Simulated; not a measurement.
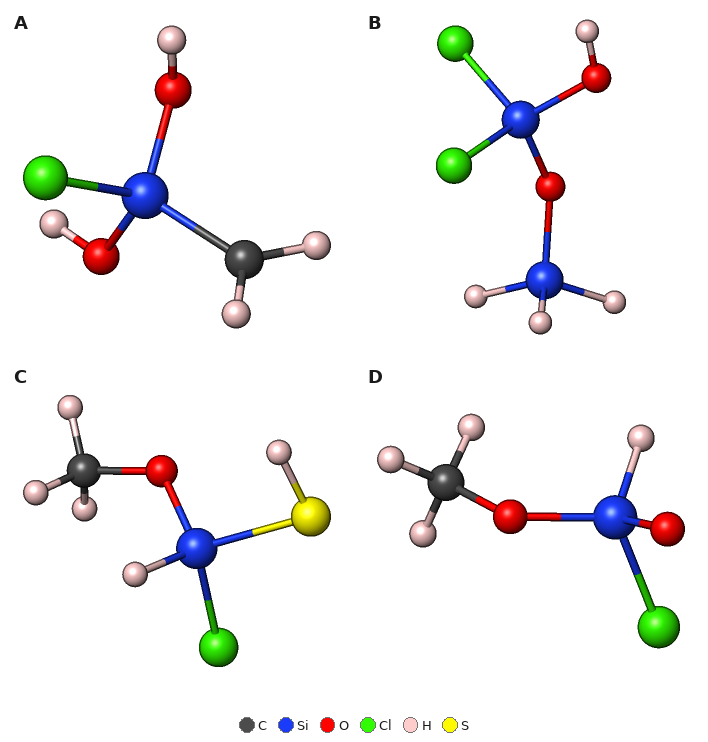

The picture comes from a calculation with the program.

**Which panel belongs to which SMILES?**
(1) O[Si](Cl)(Cl)O[SiH3]
(2) CO[Si@@H]([O])Cl
(3) CO[Si@H](S)Cl
(4) [CH2][Si](O)(O)Cl

A is (4), B is (1), C is (3), D is (2).

Timing: 4 timed runs behind this took 17 to 77 s of wall time each, on 2 threads of AMD EPYC 7R13, plus one NVIDIA H100 GPU for 2 of the runs. Shared hosts and GPUs; development build.
